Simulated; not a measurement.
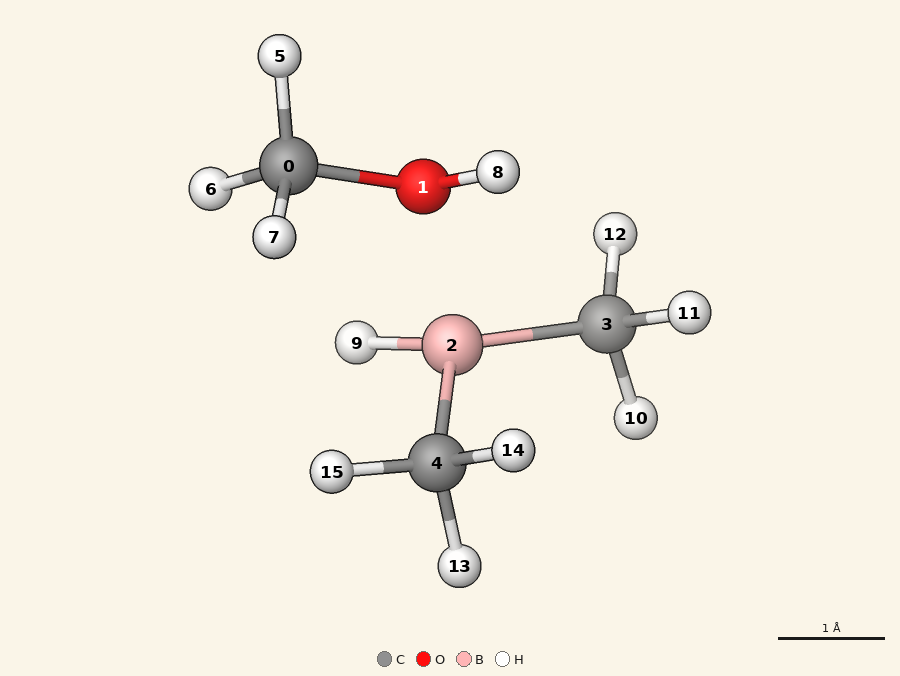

The structure as it stands in the input. Atoms are numbered from 0, in the order of the input.

Input:

```yaml
crystal:
  periodic: [false, false, false]
  atoms:
    - {symbol: C, position_ang: [-0.157649, 1.923872, 0.897934]}
    - {symbol: O, position_ang: [0.543059, 0.682557, 0.791852]}
    - {symbol: B, position_ang: [0.259104, -0.261230, -0.600752]}
    - {symbol: C, position_ang: [1.250713, -1.493079, -0.378461]}
    - {symbol: C, position_ang: [-1.304468, -0.606883, -0.597894]}
    - {symbol: H, position_ang: [0.223084, 2.478247, 1.756374]}
    - {symbol: H, position_ang: [0.053444, 2.465320, -0.021112]}
    - {symbol: H, position_ang: [-1.232481, 1.760988, 0.987560]}
    - {symbol: H, position_ang: [0.364580, 0.129467, 1.561363]}
    - {symbol: H, position_ang: [0.603380, 0.535856, -1.450797]}
    - {symbol: H, position_ang: [1.205738, -2.152736, -1.251585]}
    - {symbol: H, position_ang: [0.982561, -2.120563, 0.483453]}
    - {symbol: H, position_ang: [2.297477, -1.195216, -0.263631]}
    - {symbol: H, position_ang: [-1.517620, -1.249642, -1.459207]}
    - {symbol: H, position_ang: [-1.623329, -1.176401, 0.286448]}
    - {symbol: H, position_ang: [-1.970595, 0.256844, -0.697144]}
basis:
  gaussian: {orbitals: def2-SVP}
hamiltonian: {xc: {name: r2SCAN}}
md: {timestep: 1 fs, n_steps: 30, ensemble: nvt_nose_hoover, temperature: 1000, initial_velocities: maxwell_boltzmann, seed: 744}
```

Command:

```sh
dft run in.yaml --threads 4 --pin off --events-out ev --progress --plain --max-ram 10444MiB
```

Output (its end):

```
mean field -6004.27048207 eV, -220.6528703752 hartree, gradient 2.4e-5 eV, S^2 0.000000; 1 other end points of the search recorded, 0 dependent functions left out
the calculation of the forces begins
reference -6004.27049320 eV, -220.6528707845 hartree; 21, 21 occupied and 104, 104 virtual orbitals, 1409 factors
md step    30: t =    30.00 fs  T =   315.4 K  F+E_penalty+E_count = -6004.27048207 eV  E_kin = 0.570772 eV  conserved = -6003.73663272 eV  (28 SCF iters)
Total energy: -6004.27049320 eV, -220.6528707845 hartree
Atom 0 at    -0.094634     2.014200     0.932414 Å, force     0.014498    -0.921834     1.320667 eV/Å
Atom 1 at     0.508108     0.715398     0.851819 Å, force    -0.276332    -0.494466    -0.615646 eV/Å
Atom 2 at     0.239709    -0.274647    -0.681213 Å, force     0.907831     0.760975    -0.128926 eV/Å
Atom 3 at     1.278149    -1.489068    -0.365629 Å, force    -1.580102    -0.474356     2.749925 eV/Å
Atom 4 at    -1.285247    -0.698137    -0.662873 Å, force     0.902016    -5.187526    -1.777358 eV/Å
Atom 5 at     0.632528     2.671634     1.396175 Å, force     0.152928     0.591498     0.062358 eV/Å
Atom 6 at    -0.425400     2.340924    -0.022892 Å, force     0.241808     0.279201    -1.452833 eV/Å
Atom 7 at    -1.014238     1.983732     1.507902 Å, force    -0.337173    -0.057971     0.652406 eV/Å
Atom 8 at     0.288212     0.124896     1.602280 Å, force     0.007047     0.532850    -0.337572 eV/Å
Atom 9 at     0.348425     0.678960    -1.538900 Å, force     0.532900    -0.797729     0.835862 eV/Å
Atom 10 at     1.099818    -2.182298    -1.182383 Å, force     0.410073    -0.658634    -0.419996 eV/Å
Atom 11 at     0.622937    -1.995817     0.534411 Å, force     1.679457     0.659352    -1.712436 eV/Å
Atom 12 at     2.355705    -1.494244     0.026278 Å, force    -1.231680     0.460774    -0.970104 eV/Å
Atom 13 at    -1.574900    -1.094080    -1.690422 Å, force     0.159340     1.592907     0.208519 eV/Å
Atom 14 at    -1.593900    -1.758033    -0.275558 Å, force     0.741402     1.670231     0.895968 eV/Å
Atom 15 at    -1.897022     0.042373    -0.303562 Å, force    -2.324014     2.044729     0.689164 eV/Å
Dipole moment:    -0.208857     0.413601     0.675390 e Å
```

The run converged.

A run of the calculation behind this (16 atoms in its input) needed 49 s of wall time on 4 threads of AMD EPYC 7B13. The host was shared, and the program was a development build.
